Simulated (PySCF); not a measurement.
# C₄H₇FNSi (doublet): what the fields show

Input

```
{"job": {"kind": "epr", "basis": "pcH-1"}, "charge": 0, "multiplicity": 2}
N      2.472791    -0.182708     0.147676
Si     0.945448    -0.213283    -0.653697
C     -0.271990     1.182537    -0.467443
C     -1.562893     0.686611     0.052136
F     -2.067218     1.491390     1.078118
C     -1.409775    -0.737397     0.513860
C     -0.264814    -1.347736     0.242078
H      2.505019    -0.013343     1.140830
H      3.253524     0.262931    -0.304358
H      1.240208    -0.564432    -2.043695
H     -0.148546     2.248398    -0.554834
H     -2.345494     0.738429    -0.729522
H     -2.248223    -1.176874     1.035426
H     -0.098717    -2.374998     0.521258
```

Run with:

```sh
OMP_NUM_THREADS=1 python probes_run.py task.json out
```

Geometry: GFN2-xTB.

All numbers below come from UKS B3LYP, pcH-1 on C F H N Si, non-relativistic, mean-field spin-orbit, GIAO (PySCF).

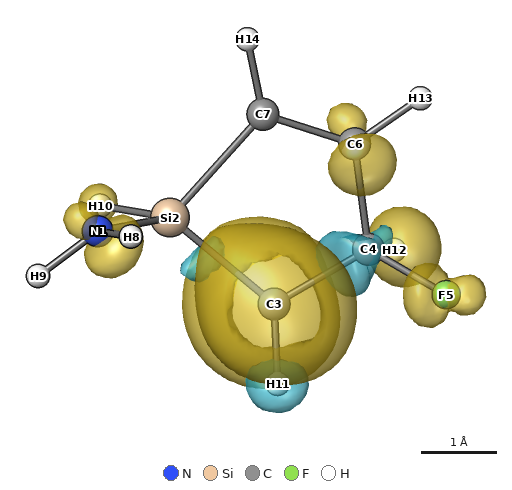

Figure 1. Isosurfaces of the spin density (α minus β) at +0.015 (yellow) and −0.015 e/Å³ (cyan), seen at an oblique angle.

**Where is the unpaired spin?**

The unpaired spin (1 electron) lies mostly on C3 (about 0.7), in electrons by Hirshfeld's partition.

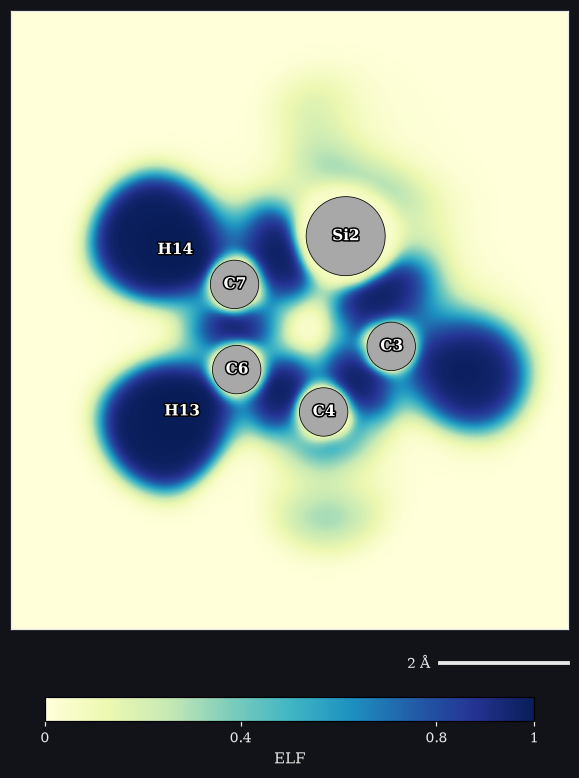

Figure 2. Electron localisation function on the plane of atoms C7, C6 and H13. Grey discs cover the atomic cores.

**Interpret the plot.**

Atoms in the plane: Si, C and H. C–C (1.33 Å): the ELF peaks at about 0.95 between the atoms; a multiple bond. C–Si (1.86 Å): the ELF peaks at about 0.95 between the atoms, as expected for a covalent bond. C–C (1.48 Å): the ELF peaks at about 0.95 between the atoms (a shared electron pair). C–H (1.08 Å): the ELF climbs to about 1 towards the hydrogen, as it does in any bond to H (an ordinary covalent bond to hydrogen).

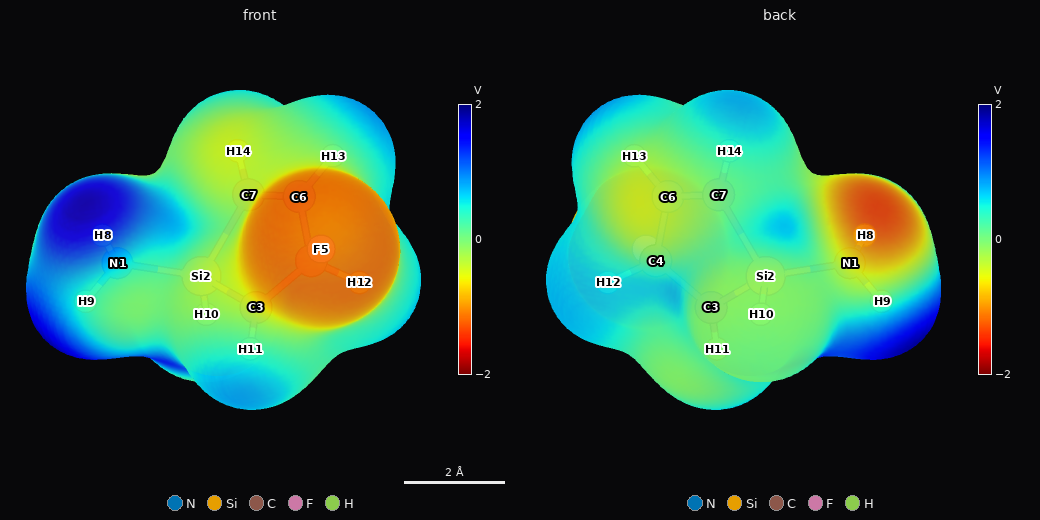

Figure 3. The electrostatic potential painted on the density surface at 0.002 e/bohr³, seen from the front and from behind; the colour scale runs from red (negative) to blue (positive).

**Which sites attract a positive test charge, and which a negative one?**

A positive charge is drawn to the negative regions and a negative charge to the positive ones. The most negative region (about −1.2 V) lies over N1 and F5, the most positive (about +1.8 V) over H9.

The PySCF run behind this (14 atoms in its input) took 33 s of wall time on one thread of AMD EPYC 9B45, with a peak memory of 0.93 GiB. The host was shared, so the time is rough.
